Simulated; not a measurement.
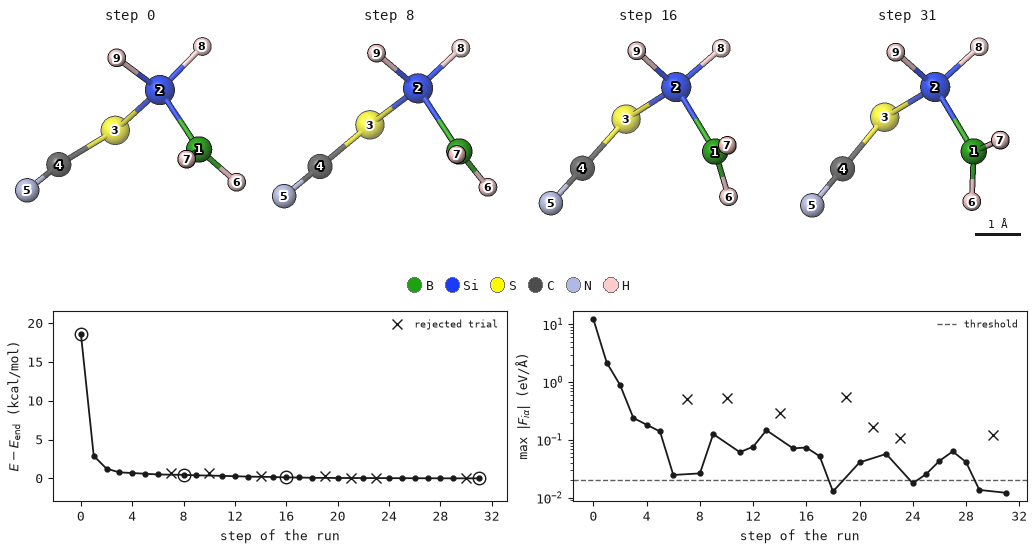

Frames of a relaxation of CH₄BNSSi, marked on the history of the run. A ball-and-stick model, seen at a tilt.

The run prepares the start of a later molecular dynamics calculation, from a guessed geometry.

All numbers below come from UKS PBE0-D4/STO-3G.

Input
```yaml
crystal:
  periodic: [false, false, false]
  atoms:
    - { symbol: B, position_ang: [-1.2904, 0.5255, 0.5589] }
    - { symbol: Si, position_ang: [0.1472, -0.6659, 0.705] }
    - { symbol: S, position_ang: [0.6462, -1.4207, -1.2476] }
    - { symbol: C, position_ang: [1.3549, 0.1558, -1.7788] }
    - { symbol: "N", position_ang: [1.6777, 1.1658, -2.149] }
    - { symbol: H, position_ang: [-2.3632, 0.2177, 0.0878] }
    - { symbol: H, position_ang: [-1.1883, 1.6947, 0.8978] }
    - { symbol: H, position_ang: [-0.2046, -1.7652, 1.5673] }
    - { symbol: H, position_ang: [1.309, 0.0461, 1.3415] }
magnetization:
  spin_polarized: true
basis:
  gaussian: { orbitals: STO-3G }
hamiltonian:
  xc: pbe0
  dispersion: d4
relax:
  f_tol: 0.02
  max_steps: 40
```

Run as
```bash
dft run input.yaml --threads 1 --pin off --max-ram 2048MiB --backend cpu --events-out ev --progress --plain --runs-dir out
```

Question: What happens along the run?

Answer: The energy falls by 18.6 kcal/mol in 24 accepted moves (31 points after the start). The largest force component goes from 12 to 0.012 eV/Å. The line search rejected the trial steps at points 7, 10, 14, 19, 21, 23, 30 of the run, counted from 0. The forces were under the threshold at step 18 (counted from 0), but the run went on from there. The atom that moves furthest after the best rigid fit is H6 (1.06 Å). Largest moves by element: H 1.06 Å, N 0.46 Å, S 0.34 Å, C 0.23 Å, B 0.12 Å, Si 0.11 Å. Near-neighbour distances that change, for instance: S3–C4 1.808 → 1.709 Å, B1–Si2 1.873 → 1.958 Å, C4–N5 1.123 → 1.196 Å, Si2–H9 1.504 → 1.448 Å. Among the angles between lasting bonds that change: S3–Si2–H8 109.4° → 104.2°, B1–Si2–S3 109.3° → 114.0°, S3–C4–N5 173.5° → 178.0°. Among other motions, groups turn about B1–Si2 by about 55°, Si2–S3 by about 20°. From step 0 to 8: H7 moves most (0.28 Å), energy −18.2 kcal/mol. From step 8 to 16: H6 moves most (0.47 Å), energy −0.33 kcal/mol. From step 16 to 31: H6 moves most (0.41 Å), energy −0.12 kcal/mol.

Limits of the set-up: STO-3G is a minimal basis, so the numbers are rough.

The PBE0-D4/STO-3G relaxation behind this (9 atoms in its input) took 1.7 min of wall time on one thread of Arm Neoverse V2, with a peak memory of 0.19 GiB. The host was shared, so the time is rough. The program was a development build.
